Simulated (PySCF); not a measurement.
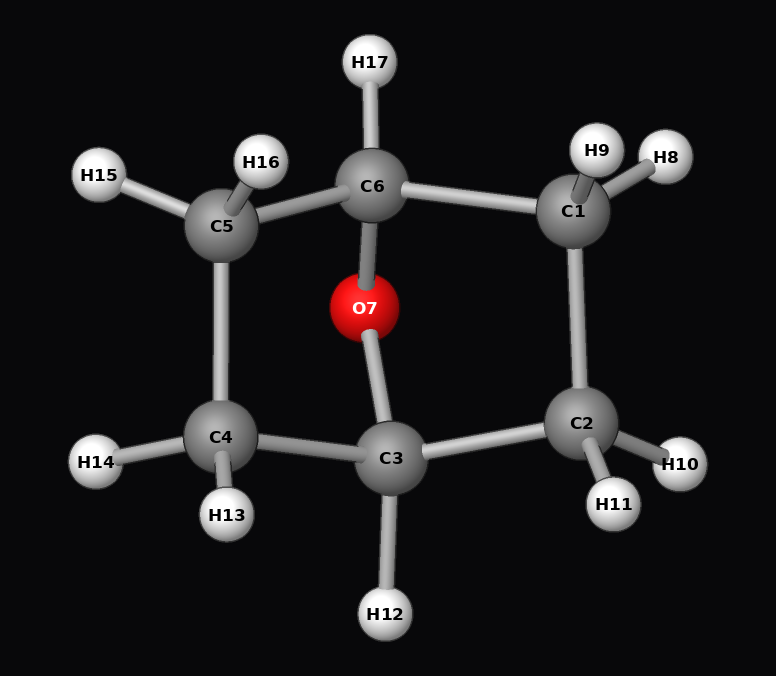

The questions are on isotropic NMR shieldings of the C atoms. Geometry: a distorted geometry made from a computed GFN2-xTB structure, not a minimum. Properties computed with GIAO PBE0/pcSseg-1 NMR shielding, non-relativistic, gas phase (PySCF 2.14.0).

List the isotropic NMR shieldings of the C atoms.

```csv
atom,σ (ppm)
C1,141.6
C2,150.2
C3,95.1
C4,149.1
C5,165.9
C6,112.1
```

The PBE0/pcSseg-1 NMR shielding run behind this (17 atoms in its input) took 20 s of wall time on one thread (processor not recorded).
